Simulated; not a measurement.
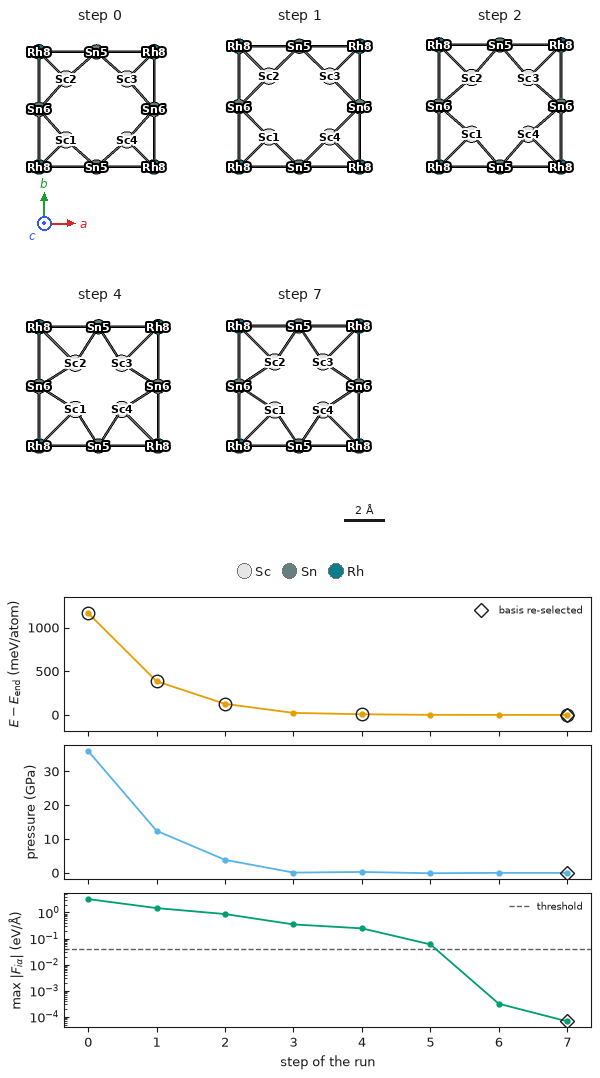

Frames of a relaxation of solid Sc4Sn3Rh (built on the VCu3S4 type) (coarse preliminary run), marked on the history of the run. A ball-and-stick model of the cell of the calculation, seen along the c axis.

Case: VCu3S4 type (P-43m, No. 215).

These are results of DFT PBE, scalar-relativistic, plane waves, PAW, not measurements. Settings: plane-wave cutoff 420 eV; k-point mesh 4 × 4 × 4; occupations gaussian; smearing width 0.1 eV; no spin polarisation; cell and atoms relaxed; force threshold 0.04 eV/Å; at most 70 steps.

What happens along the run?

Answer. The largest moves relative to the cell, 0.67 Å, are those of Sc atoms. Sn and Rh stay in place. The volume changes by +13.2 %, with a = b = c 5.771 → 6.015 Å (+4.2 %). Among the contacts that change: Rh–Sc 2.349 → 3.122 Å, Sc–Sn 2.453 → 2.819 Å, Rh–Sn 2.885 → 3.008 Å. Bond angles that change, for instance: Sc–Sn–Sc 102.9° → 129.4°, Sn–Sc–Sn 112.6° → 97.9°, Sn–Sc–Rh 73.8° → 60.6°. The space group stays P-43m (No. 215). Over 6 accepted moves (7 points after the start) the energy falls by 1167 meV per atom. Largest force component: 3.2 eV/Å at the start, under 0.0001 eV/Å at the end. The pressure goes from 36.06 to −0.01 GPa. The SCF was repeated once at an unchanged geometry on a basis and grid sized afresh for the cell, which shifted the energy by 0.6 meV per atom at most. Energy changes below include the shifts from bases selected anew. From step 0 to 1: Sc atoms move most (0.14 Å), volume +15.3 %, energy −781 meV per atom. From step 1 to 2: Sc atoms move most (0.21 Å), volume +3.4 %, energy −259 meV per atom. From step 2 to 4: Sc atoms move most (0.40 Å), volume −6.9 %, energy −119 meV per atom. From step 4 to 7: Sc atoms move most (0.07 Å), volume +2.0 %, energy −7.6 meV per atom.

```csv
step,"E − E(0), meV/atom","largest force component, eV/Å","pressure, GPa","volume, Å³/atom",note
0,0.00,3.2491,36.06,24.024,
1,-781.34,1.4667,12.45,27.705,
2,-1040.33,0.8674,3.85,28.656,
3,-1143.76,0.3469,0.09,28.300,
4,-1159.57,0.2455,0.27,26.666,
5,-1165.95,0.0596,-0.11,27.408,
6,-1166.58,0.0003,0.01,27.205,
7,-1167.15,0.0001,-0.01,27.205,"same geometry, new basis"
```

The PBE cell relaxation behind this (8 atoms in its input) took 2 min of wall time on one thread of Arm Neoverse V1, with a peak memory of 0.49 GiB. Command: `dft run input.yaml --threads 1 --pin off --max-ram 2560MiB --backend cpu --events-out ev --progress --plain --runs-dir out`. The host was shared with other jobs. The program was a development build.
